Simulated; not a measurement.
Run report: ThS₂, single-point calculation

- system: ThS₂ (Fm-3m, 3 atoms in the cell)
- method: DFT PBE, scalar-relativistic, plane waves, PAW, no spin polarisation

The structure was built on a prototype by a generator; it need not be a known phase.

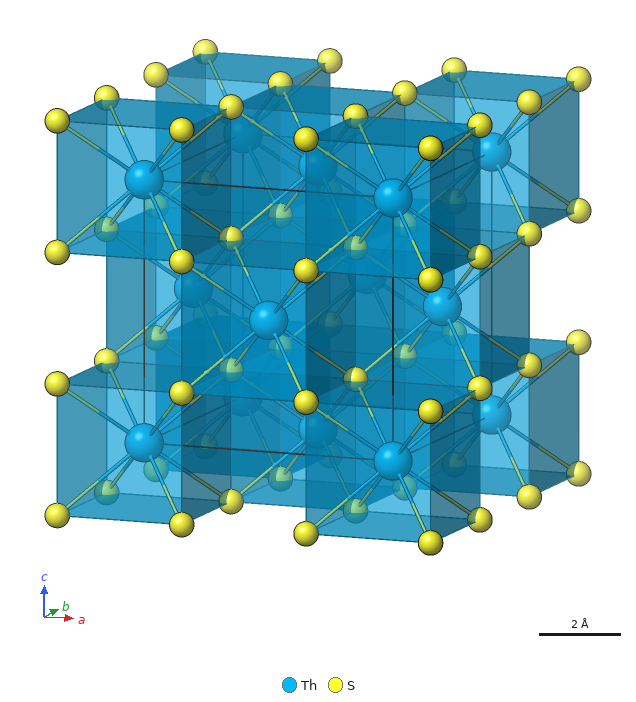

The structure (polyhedral view of the cell 4 times as large as that of the calculation, set on its symmetry axes, seen slightly off an axis; polyhedra are completed across the faces of the cell).

## Input
```yaml
crystal:
  lattice:
    - [0.0, 3.3339563454, 3.3339563454]
    - [3.3339563454, 0.0, 3.3339563454]
    - [3.3339563454, 3.3339563454, 0.0]
  atoms:
    - { symbol: Th, position: [0.0, 0.0, 0.0] }
    - { symbol: S, position: [0.25, 0.25, 0.25] }
    - { symbol: S, position: [0.75, 0.75, 0.75] }
basis:
  ecutwfc: 420
kpoints:
  mp_grid: { grid: [6, 6, 6] }
hamiltonian:
  xc: pbe
scf:
  occupations: { method: gaussian, width: 0.02 }
output:
  forces: true
  stress: true
  eigenvalues: true
```

Run on 2 threads of Arm Neoverse V2, 24 GiB of memory available, shared host.

Launch command:
```bash
dft run input.yaml --threads 2 --pin off --max-ram 5632MiB --backend cpu --events-out ev --progress --plain --runs-dir out
```

## What the program printed
```
Engine: dft, aarch64-unknown-linux-gnu
Pseudopotentials: kind: paw
Pseudopotential: Th, paw, valence charge 12, recommended cutoff 420 eV (normal), Th.paw
Pseudopotential: S, paw, valence charge 6, recommended cutoff 420 eV (normal), S.paw
Functional definition: PBE
  parameter kappa = 0.804
  parameter beta = 0.06672455060314922
  exchange = pbe_x(kappa = kappa, mu = beta*pi^2/3)
  correlation = pbe_c(beta = beta)
Crystal: 3 atoms, lattice volume = 74.116 Å³
Basis set: ecut = 420 eV, 1459 PW (Γ), exchange–correlation on 64×64×64 points (8 copies of the dense FFT grid, shifted against one another)
Bands: 16, of which v1, the nominal top of the filled ones, is band 12 counted from 1 (11 counted from 0)
Symmetry: 48 space group operations
Space group: Fm-3m (ITA 225), of the structure as read, at distance tolerance 4.2e-5 Å
k-points: 16 of 216
Non-local potential: Th, projectors of the file, l = 0: 3, l = 1: 2, l = 2: 2, l = 3: 3
Non-local potential: S, projectors of the file, l = 0: 2, l = 1: 2, l = 2: 2
PAW form: soft (Blöchl's): semilocal exchange-correlation on the pseudo side does not see the compensation charge
PAW one-centre angular grid: Th, 590 points (default); XC on 64 Gauss nodes
PAW one-centre angular grid: S, 110 points (default); XC on 64 Gauss nodes
Initial density: superposition of atomic densities (neutral atoms: chi_scale 0, normalization atom), corrected by the library's trained network
Initial wavefunctions: pseudopotential atomic-orbital guess
Functional: x = pbe(κ = 0.804, μ = 0.2195149727645171), c = pbe(β = 0.06672455060314922)
SCF iter   1: F=—  HF=-15043.888000 eV  |F-HF|=—  |Δ(HF+E_count)|=         —  Δρ=3.67e-3  dr2=3.31e-3  ethr=1.77e-3  ⟨swp⟩=5.8  Hψ=1281  notcnv=0
preconditioner: auto → none  [insulator: Δε(μ)=2.605 eV  Ē_g=10.704 eV  σ=0.020 eV  W_gap=1.00  n_scr=14 (ndim 8)  ℏωp=20.2 eV  f_vac=0.032  D(μ)=0.00/eV (n_scr^D=0)  ε∞_Penn≈4.6]
SCF iter   2: F=—  HF=-15043.890017 eV  |F-HF|=—  |Δ(HF+E_count)|=   2.02e-3  Δρ=2.06e-3  dr2=1.16e-3  ethr=1.38e-5  ⟨swp⟩=2.0  Hψ=629  notcnv=0
SCF iter   3: F=—  HF=-15043.891578 eV  |F-HF|=—  |Δ(HF+E_count)|=   1.56e-3  Δρ=9.21e-4  dr2=7.48e-4  ethr=4.84e-6  ⟨swp⟩=2.3  Hψ=481  notcnv=0
SCF iter   4: F=—  HF=-15043.891971 eV  |F-HF|=—  |Δ(HF+E_count)|=   3.93e-4  Δρ=6.82e-5  dr2=3.18e-6  ethr=3.12e-6  ⟨swp⟩=2.2  Hψ=458  notcnv=0
SCF iter   5: F=—  HF=-15043.891918 eV  |F-HF|=—  |Δ(HF+E_count)|=   5.33e-5  Δρ=3.79e-5  dr2=6.90e-7  ethr=1.32e-8  ⟨swp⟩=2.1  Hψ=440  notcnv=0
SCF iter   6: F=-15043.891921 eV  HF=-15043.891921 eV  |F-HF|=2.32e-9  |Δ(HF+E_count)|=   3.20e-6  Δρ=1.05e-5  dr2=3.65e-8  ethr=4.17e-10  ⟨swp⟩=4.9  Hψ=1335  notcnv=0
SCF 1 converged in 6 iterations: F = -15043.891921 eV  dr2 = 3.65e-8
  greatest PAW one-centre occupation: 0.979 electrons in one spin orbital (limit 2), on the Th atom at site 0 (counted from 0), in its partial waves of l = 0
SCF converged after 6 iterations
Free energy (F): -15043.891921 eV
Harris-Foulkes:  -15043.891921 eV  (|F-HF|=2.32e-9)
Internal energy: -15043.891921 eV  (E = F + TS)
E sigma→0 (E₀):  -15043.891921 eV
Fermi energy:    10.143696 eV
--- Per-component energies (eV) ---
  E_band       = -28.496585
  E_kinetic    = 442.046170
  E_local      = -653.269751  (includes V_loc(G=0)·N_el)
  E_nonlocal   = 216.308287
  E_hartree    = 189.006503
  E_xc         = -584.536203
  E_vxc        = -354.218846  (∫ρ·V_xc dr)
  E_paw        = -13250.015378  (= ΣΔE_a)
  E_vpaw       = -57.376391  (= ΣTr[D̂ρ^β])
  E_aug_tail   = 0.000003  (compensation charges beyond the density's cutoff)
  E_ewald      = -1403.431552
  E_smearing   = -0.000000  (= −TS)
  E_closure    = 0.000000  (closes the sum)
  Σ components = -15043.891921   (vs F -15043.891921, Δ=0.00e0)
--- Forces (eV/Å), atoms counted from 1 ---
  atom   1  Th    -0.00000000     0.00000000    -0.00000000
  atom   2  S      0.00000000     0.00000000     0.00000000
  atom   3  S      0.00000000     0.00000000    -0.00000000
  max |Σ_I F_I| component: 2.31e-17 eV/Å
--- Stress (GPa, compression-positive) ---
        0.311543       0.000000      -0.000000
       -0.000000       0.311543       0.000000
       -0.000000       0.000000       0.311543
  P = ⅓ Tr σ = 0.3115 GPa (3.115 kbar)
--- Band table (eV; the first three rows and the last of 16) ---
  k-point 0: bands = ["-29.4918", "-7.4213", "-7.4213", "-7.4213", "-3.4127", "-1.4210", "5.2212", "5.2212", "5.2212", "8.5914", "8.5914", "8.5914", "11.4419", "11.4419", "12.5484", "12.5484"]
  k-point 1: bands = ["-29.4897", "-7.5908", "-7.4353", "-7.4353", "-3.0783", "-1.5937", "5.4043", "5.4043", "5.7566", "8.1709", "8.2953", "8.2953", "11.7573", "11.7573", "12.5530", "12.5721"]
  k-point 2: bands = ["-29.4855", "-7.8754", "-7.4629", "-7.4629", "-2.6355", "-1.6442", "5.7957", "5.7957", "6.7747", "7.3868", "7.8917", "7.8917", "11.9568", "12.1221", "12.1221", "12.5045"]
  k-point 15: bands = ["-29.4807", "-7.9484", "-7.6955", "-7.5564", "-2.0419", "-1.6196", "4.9381", "6.1660", "7.0556", "7.7324", "8.2731", "8.7226", "11.7142", "12.0541", "12.1878", "12.3577"]
```

## Summary

| quantity | value |
| --- | --- |
| outcome | converged |
| space group (tolerance 0.01 Å) | Fm-3m (225) |
| electrons treated | 24 |
| free energy | −15043.8919 eV |
| Fermi energy | 10.144 eV |
| gap on the k-point mesh | 2.60 eV |
| pressure | 0.31 GPa |
| largest force (length of the vector) | under 0.001 eV/Å |
| wall time | 0.73 s (CPU time 1.3 s) |
| peak memory | 0.33 GiB |

## Remarks

Spin–orbit coupling is left out, which matters for Th.
